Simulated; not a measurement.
**Geometry relaxation, with input and output: Cs3BiCl6 (part 1 of 3)**

Cs3BiCl6 (P1, 10 atoms in the cell), computed with DFT, PBEsol, plane waves, PAW.

The structure was built on a prototype by a generator; it need not be a known phase. The run did not end well. Figures and captions count atoms from 1; the log counts them from 0 in places.

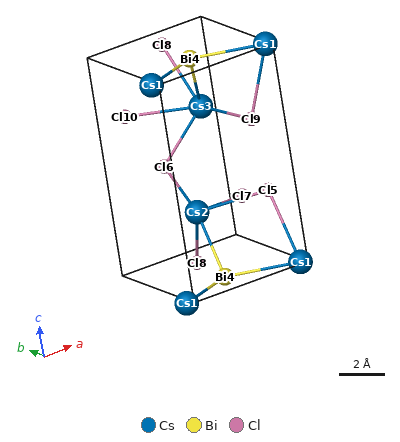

The starting structure (ball-and-stick view of the cell of the calculation, seen slightly off an axis; atoms are numbered from 1 in the order of the input).

**Outcome**

```csv
quantity,value
outcome,stopped at the time limit
space group (tolerance 0.01 Å),P1 (1)
final cell,"a = 5.508 Å, b = 8.900 Å, c = 10.978 Å, α = 60.81°, β = 69.91°, γ = 85.55°"
hardware,"4 threads of Intel Xeon @ 2.70GHz, 189 GiB of memory available, shared host"
wall time,5.7 min (CPU time 21 min)
peak memory,1.1 GiB
```

**Diagnosis**

The run was cut off by its time limit, so the output is incomplete.

**The input**
```yaml
crystal:
  lattice:
    - [5.71099192, 0.0, 0.0]
    - [0.04916091, 8.48554037, 0.0]
    - [2.53144427, 4.14433136, 8.90629778]
  atoms:
    - { symbol: Cs, position: [0.958818, 0.037258, 0.000417] }
    - { symbol: Cs, position: [0.339, 0.345305, 0.30847] }
    - { symbol: Cs, position: [0.679705, 0.644128, 0.692477] }
    - { symbol: Bi, position: [0.445121, 0.2761, 0.000778] }
    - { symbol: Cl, position: [0.807097, 0.070047, 0.354998] }
    - { symbol: Cl, position: [0.297534, 0.647079, 0.488613] }
    - { symbol: Cl, position: [0.873762, 0.591571, 0.252136] }
    - { symbol: Cl, position: [0.504214, 0.760255, 0.994365] }
    - { symbol: Cl, position: [0.87425, 0.27137, 0.64338] }
    - { symbol: Cl, position: [0.168499, 0.882887, 0.712366] }
kpoints:
  mp_grid: { grid: [4, 4, 2] }
hamiltonian:
  xc: pbesol
scf:
  occupations: { method: fermi_dirac, width: 0.03 }
relax:
  f_tol: 0.01
  cell: {}
  max_steps: 120
output:
  write_density: true
  write_potential: true
  elf: true
  volumetric_format: npy
```

Command:
```bash
dft run input.yaml --threads 4 --pin off --max-ram 4608MiB --backend cpu --events-out ev --progress --plain --runs-dir out
```

**Log**
```
Engine: dft, x86_64-unknown-linux-gnu
Pseudopotentials: kind: paw
Pseudopotential: Cs, paw, valence charge 9, recommended cutoff 420 eV (normal), Cs.paw
Pseudopotential: Bi, paw, valence charge 15, recommended cutoff 420 eV (normal), Bi.paw
Pseudopotential: Cl, paw, valence charge 7, recommended cutoff 420 eV (normal), Cl.paw
Functional definition: PBEsol
  exchange = pbesol_x
  correlation = pbesol_c
Crystal: 10 atoms, lattice volume = 431.607 Å³
Basis set: ecut = 420 eV, 8443 PW (Γ), exchange–correlation on 80×120×144 points (8 copies of the dense FFT grid, shifted against one another)
Bands: 52, of which v1, the nominal top of the filled ones, is band 42 counted from 1 (41 counted from 0)
Symmetry: 1 space group operations
Space group: P1 (ITA 1), of the structure as read, at distance tolerance 7.6e-5 Å
k-points: 20 of 32 (time reversal used)
Non-local potential: Cs, projectors of the file, l = 0: 3, l = 1: 2, l = 2: 2, l = 3: 2
Non-local potential: Bi, projectors of the file, l = 0: 2, l = 1: 2, l = 2: 2, l = 3: 2
Non-local potential: Cl, projectors of the file, l = 0: 2, l = 1: 2, l = 2: 2
PAW form: soft (Blöchl's): semilocal exchange-correlation on the pseudo side does not see the compensation charge
PAW frozen core: Cs, regenerated for the run's functional, and the local potential with it (the file was generated under x = pbe(κ = 0.804, μ = 0.2195149727645171), c = pbe(β = 0.06672455060314922))
PAW frozen core: Bi, regenerated for the run's functional, and the local potential with it (the file was generated under x = pbe(κ = 0.804, μ = 0.2195149727645171), c = pbe(β = 0.06672455060314922))
PAW frozen core: Cl, regenerated for the run's functional, and the local potential with it (the file was generated under x = pbe(κ = 0.804, μ = 0.2195149727645171), c = pbe(β = 0.06672455060314922))
PAW one-centre angular grid: Cs, 194 points (default); XC on 64 Gauss nodes
PAW one-centre angular grid: Bi, 590 points (default); XC on 64 Gauss nodes
PAW one-centre angular grid: Cl, 110 points (default); XC on 64 Gauss nodes
Initial density: superposition of atomic densities (neutral atoms: chi_scale 0, normalization atom), corrected by the library's trained network
Initial wavefunctions: pseudopotential atomic-orbital guess
Functional: x = pbesol(κ = 0.804, μ = 0.12345679012345678), c = pbesol(β = 0.046)
SCF iter   1: F=—  HF=-35369.210893 eV  |F-HF|=—  |Δ(HF+E_count)|=         —  Δρ=1.81e-2  dr2=9.06e0  ethr=1.77e-3  ⟨swp⟩=14.1  Hψ=5981  notcnv=0  defer=11
preconditioner: auto → LDOS  [metal: Δε(μ)=0.047 eV  Ē_g=9.211 eV  σ=0.030 eV  W_gap=0.37  n_scr=64 (ndim 8)  ℏωp=14.7 eV  f_vac=0.117  D(μ)=5.41/eV (n_scr^D=28)  β→1.0]
SCF iter   2: F=—  HF=-35371.046572 eV  |F-HF|=—  |Δ(HF+E_count)|=    1.84e0  Δρ=4.79e-2  dr2=5.58e1  ethr=1.77e-3  ⟨swp⟩=5.2  Hψ=2148  notcnv=0  defer=45  recentre
SCF iter   3: F=—  HF=-35368.935175 eV  |F-HF|=—  |Δ(HF+E_count)|=    2.11e0  Δρ=7.79e-3  dr2=7.04e-1  ethr=1.77e-3  ⟨swp⟩=5.2  Hψ=1957  notcnv=0  defer=45
SCF iter   4: F=—  HF=-35368.893856 eV  |F-HF|=—  |Δ(HF+E_count)|=   4.13e-2  Δρ=5.35e-3  dr2=3.45e-1  ethr=8.38e-4  ⟨swp⟩=1.6  Hψ=1227  notcnv=0  defer=42
SCF iter   5: F=—  HF=-35368.873769 eV  |F-HF|=—  |Δ(HF+E_count)|=   2.01e-2  Δρ=3.66e-3  dr2=1.24e-1  ethr=4.11e-4  ⟨swp⟩=2.4  Hψ=1067  notcnv=0  defer=43
SCF iter   6: F=—  HF=-35368.869607 eV  |F-HF|=—  |Δ(HF+E_count)|=   4.16e-3  Δρ=2.05e-3  dr2=4.65e-2  ethr=1.47e-4  ⟨swp⟩=2.5  Hψ=1060  notcnv=0  defer=44
SCF iter   7: F=—  HF=-35368.866909 eV  |F-HF|=—  |Δ(HF+E_count)|=   2.70e-3  Δρ=1.88e-3  dr2=5.54e-2  ethr=5.54e-5  ⟨swp⟩=3.4  Hψ=1209  notcnv=0  defer=44
SCF iter   8: F=—  HF=-35368.865550 eV  |F-HF|=—  |Δ(HF+E_count)|=   1.36e-3  Δρ=1.40e-3  dr2=2.20e-2  ethr=5.54e-5  ⟨swp⟩=1.1  Hψ=997  notcnv=0  defer=44
SCF iter   9: F=—  HF=-35368.864860 eV  |F-HF|=—  |Δ(HF+E_count)|=   6.89e-4  Δρ=1.23e-3  dr2=2.40e-2  ethr=2.62e-5  ⟨swp⟩=1.0  Hψ=996  notcnv=0  defer=44
SCF iter  10: F=—  HF=-35368.863933 eV  |F-HF|=—  |Δ(HF+E_count)|=   9.27e-4  Δρ=4.38e-4  dr2=2.79e-3  ethr=2.62e-5  ⟨swp⟩=1.1  Hψ=998  notcnv=0  defer=44
SCF iter  11: F=—  HF=-35368.863832 eV  |F-HF|=—  |Δ(HF+E_count)|=   1.01e-4  Δρ=2.07e-4  dr2=5.76e-4  ethr=3.32e-6  ⟨swp⟩=1.4  Hψ=1044  notcnv=0  defer=44
SCF iter  12: F=—  HF=-35368.863803 eV  |F-HF|=—  |Δ(HF+E_count)|=   2.92e-5  Δρ=1.47e-4  dr2=2.70e-4  ethr=6.86e-7  ⟨swp⟩=1.9  Hψ=1196  notcnv=0  defer=44
SCF iter  13: F=—  HF=-35368.863784 eV  |F-HF|=—  |Δ(HF+E_count)|=   1.95e-5  Δρ=8.30e-5  dr2=7.51e-5  ethr=3.21e-7  ⟨swp⟩=1.8  Hψ=1062  notcnv=0  defer=44
SCF iter  14: F=—  HF=-35368.863745 eV  |F-HF|=—  |Δ(HF+E_count)|=   3.86e-5  Δρ=6.09e-5  dr2=4.46e-5  ethr=8.95e-8  ⟨swp⟩=1.6  Hψ=1246  notcnv=0  defer=44
SCF iter  15: F=—  HF=-35368.863747 eV  |F-HF|=—  |Δ(HF+E_count)|=   1.75e-6  Δρ=3.34e-5  dr2=1.33e-5  ethr=5.31e-8  ⟨swp⟩=1.3  Hψ=1037  notcnv=0  defer=44
SCF iter  16: F=—  HF=-35368.863747 eV  |F-HF|=—  |Δ(HF+E_count)|=   2.08e-7  Δρ=1.79e-5  dr2=4.03e-6  ethr=1.58e-8  ⟨swp⟩=1.4  Hψ=1109  notcnv=0  defer=44
SCF iter  17: F=—  HF=-35368.863747 eV  |F-HF|=—  |Δ(HF+E_count)|=   2.32e-8  Δρ=1.00e-5  dr2=1.32e-6  ethr=4.80e-9  ⟨swp⟩=1.2  Hψ=1001  notcnv=0  defer=44
SCF iter  18: F=—  HF=-35368.863747 eV  |F-HF|=—  |Δ(HF+E_count)|=   1.41e-8  Δρ=1.09e-5  dr2=8.08e-7  ethr=1.57e-9  ⟨swp⟩=1.1  Hψ=997  notcnv=0  defer=44
SCF iter  19: F=—  HF=-35368.863747 eV  |F-HF|=—  |Δ(HF+E_count)|=   4.83e-8  Δρ=4.63e-6  dr2=2.30e-7  ethr=9.62e-10  ⟨swp⟩=1.1  Hψ=998  notcnv=0  defer=44
SCF iter  20: F=—  HF=-35368.863747 eV  |F-HF|=—  |Δ(HF+E_count)|=   3.94e-9  Δρ=3.29e-6  dr2=1.17e-7  ethr=1.19e-10  ⟨swp⟩=8.6  Hψ=7072  notcnv=0
SCF iter  21: F=-35368.863747 eV  HF=-35368.863747 eV  |F-HF|=2.32e-8  |Δ(HF+E_count)|=   4.52e-9  Δρ=1.96e-6  dr2=2.99e-8  ethr=1.19e-10  ⟨swp⟩=8.0  Hψ=6784  notcnv=0
SCF 1 converged in 21 iterations: F = -35368.863747 eV  dr2 = 2.99e-8
  greatest PAW one-centre occupation: 0.988 electrons in one spin orbital (limit 2), on the Bi atom at site 3 (counted from 0), in its partial waves of l = 2
relax step   1: F+E_penalty+E_count = -35368.86374654 eV  Δ(F+E_penalty+E_count) = +0.000e0 eV  max|allowed force component| = 1.193e0 eV/Å  Δτ_max = 0.0000 Å  P = -1.457 GPa  Ω = 431.607 Å³  (21 SCF iters, dr2 threshold 1.00e-7 eV, accepted)
Crystal: 10 atoms, lattice volume = 419.629 Å³
Basis set: ecut = 420 eV, 8203 PW (Γ), exchange–correlation on 80×120×144 points (8 copies of the dense FFT grid, shifted against one another)
Initial density: handed on by an earlier stage of this run
Initial wavefunctions: those handed on with the density
SCF iter   1: F=—  HF=-35370.917718 eV  |F-HF|=—  |Δ(HF+E_count)|=         —  Δρ=2.20e-2  dr2=1.31e1  ethr=3.10e-3  ⟨swp⟩=10.5  Hψ=4573  notcnv=0
preconditioner: auto → Resta (q_TF=auto, 2.087 Å⁻¹)  ε∞=3.5  [insulator: Δε(μ)=0.321 eV  Ē_g=9.473 eV  σ=0.030 eV  W_gap=0.98  n_scr=62 (ndim 8)  ℏωp=14.9 eV  f_vac=0.111  D(μ)=0.09/eV (n_scr^D=0)  ε∞_Penn≈3.5]
SCF iter   2: F=—  HF=-35376.337234 eV  |F-HF|=—  |Δ(HF+E_count)|=    5.42e0  Δρ=5.99e-2  dr2=7.92e1  ethr=3.10e-3  ⟨swp⟩=5.9  Hψ=2379  notcnv=0  defer=40  recentre
preconditioner: auto → LDOS  [metal: Δε(μ)=0.007 eV  Ē_g=9.036 eV  σ=0.030 eV  W_gap=0.05  n_scr=62 (ndim 8)  ℏωp=14.9 eV  f_vac=0.114  D(μ)=13.24/eV (n_scr^D=94)  β→1.0]
SCF iter   3: F=—  HF=-35370.013695 eV  |F-HF|=—  |Δ(HF+E_count)|=    6.32e0  Δρ=1.14e-2  dr2=2.63e0  ethr=3.10e-3  ⟨swp⟩=5.0  Hψ=2097  notcnv=0  defer=48
SCF iter   4: F=—  HF=-35370.043403 eV  |F-HF|=—  |Δ(HF+E_count)|=   2.97e-2  Δρ=1.63e-2  dr2=5.22e0  ethr=3.10e-3  ⟨swp⟩=2.1  Hψ=1058  notcnv=0  defer=48
SCF iter   5: F=—  HF=-35369.907836 eV  |F-HF|=—  |Δ(HF+E_count)|=   1.36e-1  Δρ=4.28e-3  dr2=2.92e-1  ethr=3.10e-3  ⟨swp⟩=1.1  Hψ=994  notcnv=0  defer=48
SCF iter   6: F=—  HF=-35369.903703 eV  |F-HF|=—  |Δ(HF+E_count)|=   4.13e-3  Δρ=3.96e-3  dr2=3.31e-1  ethr=3.48e-4  ⟨swp⟩=2.6  Hψ=1268  notcnv=0  defer=48
SCF iter   7: F=—  HF=-35369.894711 eV  |F-HF|=—  |Δ(HF+E_count)|=   8.99e-3  Δρ=1.20e-3  dr2=1.69e-2  ethr=3.48e-4  ⟨swp⟩=1.0  Hψ=992  notcnv=0  defer=48
SCF iter   8: F=—  HF=-35369.893506 eV  |F-HF|=—  |Δ(HF+E_count)|=   1.21e-3  Δρ=8.62e-4  dr2=1.24e-2  ethr=2.01e-5  ⟨swp⟩=2.5  Hψ=1050  notcnv=0  defer=48
SCF iter   9: F=—  HF=-35369.893526 eV  |F-HF|=—  |Δ(HF+E_count)|=   2.02e-5  Δρ=1.10e-3  dr2=2.50e-2  ethr=1.48e-5  ⟨swp⟩=1.0  Hψ=1003  notcnv=0  defer=48
SCF iter  10: F=—  HF=-35369.893109 eV  |F-HF|=—  |Δ(HF+E_count)|=   4.17e-4  Δρ=4.29e-4  dr2=3.31e-3  ethr=1.48e-5  ⟨swp⟩=1.1  Hψ=1015  notcnv=0  defer=48
SCF iter  11: F=—  HF=-35369.893057 eV  |F-HF|=—  |Δ(HF+E_count)|=   5.19e-5  Δρ=2.29e-4  dr2=9.01e-4  ethr=3.94e-6  ⟨swp⟩=1.4  Hψ=1001  notcnv=0  defer=48
SCF iter  12: F=—  HF=-35369.893010 eV  |F-HF|=—  |Δ(HF+E_count)|=   4.78e-5  Δρ=1.10e-4  dr2=1.76e-4  ethr=1.07e-6  ⟨swp⟩=1.2  Hψ=1028  notcnv=0  defer=48
SCF iter  13: F=—  HF=-35369.893002 eV  |F-HF|=—  |Δ(HF+E_count)|=   7.26e-6  Δρ=6.46e-5  dr2=5.69e-5  ethr=2.10e-7  ⟨swp⟩=1.8  Hψ=1215  notcnv=0  defer=48
SCF iter  14: F=—  HF=-35369.893001 eV  |F-HF|=—  |Δ(HF+E_count)|=   1.78e-6  Δρ=4.53e-5  dr2=2.18e-5  ethr=6.77e-8  ⟨swp⟩=1.8  Hψ=1150  notcnv=0  defer=48
SCF iter  15: F=—  HF=-35369.892999 eV  |F-HF|=—  |Δ(HF+E_count)|=   1.14e-6  Δρ=3.12e-5  dr2=1.15e-5  ethr=2.59e-8  ⟨swp⟩=1.6  Hψ=1160  notcnv=0  defer=48
SCF iter  16: F=—  HF=-35369.892999 eV  |F-HF|=—  |Δ(HF+E_count)|=   6.86e-7  Δρ=2.34e-5  dr2=4.92e-6  ethr=1.37e-8  ⟨swp⟩=1.5  Hψ=1041  notcnv=0  defer=48
SCF iter  17: F=—  HF=-35369.892998 eV  |F-HF|=—  |Δ(HF+E_count)|=   4.12e-7  Δρ=1.40e-5  dr2=1.73e-6  ethr=5.86e-9  ⟨swp⟩=1.1  Hψ=1000  notcnv=0  defer=48
SCF iter  18: F=-35369.892998 eV  HF=-35369.892998 eV  |F-HF|=4.29e-7  |Δ(HF+E_count)|=   7.07e-8  Δρ=6.91e-6  dr2=5.42e-7  ethr=1.19e-9  ⟨swp⟩=9.2  Hψ=7663  notcnv=0
SCF 2 converged in 18 iterations: F = -35369.892998 eV  dr2 = 5.42e-7
  greatest PAW one-centre occupation: 0.989 electrons in one spin orbital (limit 2), on the Bi atom at site 3 (counted from 0), in its partial waves of l = 2
relax step   2: F+E_penalty+E_count = -35369.89299786 eV  Δ(F+E_penalty+E_count) = -1.029e0 eV  max|allowed force component| = 1.175e0 eV/Å  Δτ_max = 0.1950 Å  P = -1.550 GPa  Ω = 419.629 Å³  energy of the carried Pulay correction = +1.766e-4 eV  (18 SCF iters, dr2 threshold 1.00e-6 eV, accepted)
[... from here on the SCF iterations and repeated set-up lines of each step are left out, up to the last step ...]
SCF 3 converged in 17 iterations: F = -35370.875069 eV  dr2 = 8.87e-7
relax step   3: F+E_penalty+E_count = -35370.87506943 eV  Δ(F+E_penalty+E_count) = -9.821e-1 eV  max|allowed force component| = 1.552e0 eV/Å  Δτ_max = 0.1957 Å  P = -1.483 GPa  Ω = 408.036 Å³  energy of the carried Pulay correction = +3.523e-4 eV  (17 SCF iters, dr2 threshold 1.00e-6 eV, accepted)
SCF 4 converged in 16 iterations: F = -35371.803375 eV  dr2 = 5.12e-7
relax step   4: F+E_penalty+E_count = -35371.80337509 eV  Δ(F+E_penalty+E_count) = -9.283e-1 eV  max|allowed force component| = 1.757e0 eV/Å  Δτ_max = 0.1949 Å  P = -1.255 GPa  Ω = 398.496 Å³  energy of the carried Pulay correction = +5.006e-4 eV  (16 SCF iters, dr2 threshold 1.00e-6 eV, accepted)
SCF 5 converged in 17 iterations: F = -35372.626117 eV  dr2 = 2.54e-7
relax step   5: F+E_penalty+E_count = -35372.62611654 eV  Δ(F+E_penalty+E_count) = -8.227e-1 eV  max|allowed force component| = 1.394e0 eV/Å  Δτ_max = 0.1948 Å  P = -0.720 GPa  Ω = 390.445 Å³  energy of the carried Pulay correction = +6.284e-4 eV  (17 SCF iters, dr2 threshold 1.00e-6 eV, accepted)
SCF 6 converged in 16 iterations: F = -35373.055377 eV  dr2 = 5.54e-7
relax step   6: F+E_penalty+E_count = -35373.05537733 eV  Δ(F+E_penalty+E_count) = -4.293e-1 eV  max|allowed force component| = 1.179e0 eV/Å  Δτ_max = 0.1977 Å  P = +0.317 GPa  Ω = 385.546 Å³  energy of the carried Pulay correction = +7.075e-4 eV  (16 SCF iters, dr2 threshold 1.00e-6 eV, accepted)
SCF 7 converged in 15 iterations: F = -35373.674934 eV  dr2 = 9.18e-7
relax step   7: F+E_penalty+E_count = -35373.67493414 eV  Δ(F+E_penalty+E_count) = -6.196e-1 eV  max|allowed force component| = 8.424e-1 eV/Å  Δτ_max = 0.1946 Å  P = +0.012 GPa  Ω = 384.706 Å³  energy of the carried Pulay correction = +7.211e-4 eV  (15 SCF iters, dr2 threshold 1.00e-6 eV, accepted)
SCF 8 converged in 15 iterations: F = -35374.457055 eV  dr2 = 9.09e-7
relax step   8: F+E_penalty+E_count = -35374.45705502 eV  Δ(F+E_penalty+E_count) = -7.821e-1 eV  max|allowed force component| = 1.404e0 eV/Å  Δτ_max = 0.1948 Å  P = +0.033 GPa  Ω = 384.095 Å³  energy of the carried Pulay correction = +7.310e-4 eV  (15 SCF iters, dr2 threshold 1.00e-6 eV, accepted)
SCF 9 converged in 12 iterations: F = -35375.292713 eV  dr2 = 1.91e-7
relax step   9: F+E_penalty+E_count = -35375.29271303 eV  Δ(F+E_penalty+E_count) = -8.357e-1 eV  max|allowed force component| = 1.461e0 eV/Å  Δτ_max = 0.1949 Å  P = +0.086 GPa  Ω = 384.318 Å³  energy of the carried Pulay correction = +7.274e-4 eV  (12 SCF iters, dr2 threshold 1.00e-6 eV, accepted)
SCF 10 converged in 13 iterations: F = -35376.033959 eV  dr2 = 7.72e-7
relax step  10: F+E_penalty+E_count = -35376.03395902 eV  Δ(F+E_penalty+E_count) = -7.412e-1 eV  max|allowed force component| = 8.796e-1 eV/Å  Δτ_max = 0.1902 Å  P = +0.582 GPa  Ω = 386.223 Å³  energy of the carried Pulay correction = +6.965e-4 eV  (13 SCF iters, dr2 threshold 1.00e-6 eV, accepted)
SCF 11 converged in 15 iterations: F = -35376.337186 eV  dr2 = 3.19e-7
relax step  11: F+E_penalty+E_count = -35376.33718612 eV  Δ(F+E_penalty+E_count) = -3.032e-1 eV  max|allowed force component| = 1.544e0 eV/Å  Δτ_max = 0.1950 Å  P = +1.348 GPa  Ω = 394.099 Å³  energy of the carried Pulay correction = +5.701e-4 eV  (15 SCF iters, dr2 threshold 1.00e-6 eV, accepted)
SCF 12 converged in 13 iterations: F = -35376.695966 eV  dr2 = 2.78e-7
relax step  12: F+E_penalty+E_count = -35376.69596632 eV  Δ(F+E_penalty+E_count) = -3.588e-1 eV  max|allowed force component| = 7.556e-1 eV/Å  Δτ_max = 0.2000 Å  P = +0.711 GPa  Ω = 402.194 Å³  energy of the carried Pulay correction = +4.427e-4 eV  (13 SCF iters, dr2 threshold 1.00e-6 eV, accepted)
SCF 13 converged in 11 iterations: F = -35376.999936 eV  dr2 = 1.28e-7
relax step  13: F+E_penalty+E_count = -35376.99993573 eV  Δ(F+E_penalty+E_count) = -3.040e-1 eV  max|allowed force component| = 5.298e-1 eV/Å  Δτ_max = 0.1974 Å  P = +0.065 GPa  Ω = 409.664 Å³  energy of the carried Pulay correction = +3.273e-4 eV  (11 SCF iters, dr2 threshold 1.00e-6 eV, accepted)
SCF 14 converged in 10 iterations: F = -35377.344646 eV  dr2 = 8.21e-8
```
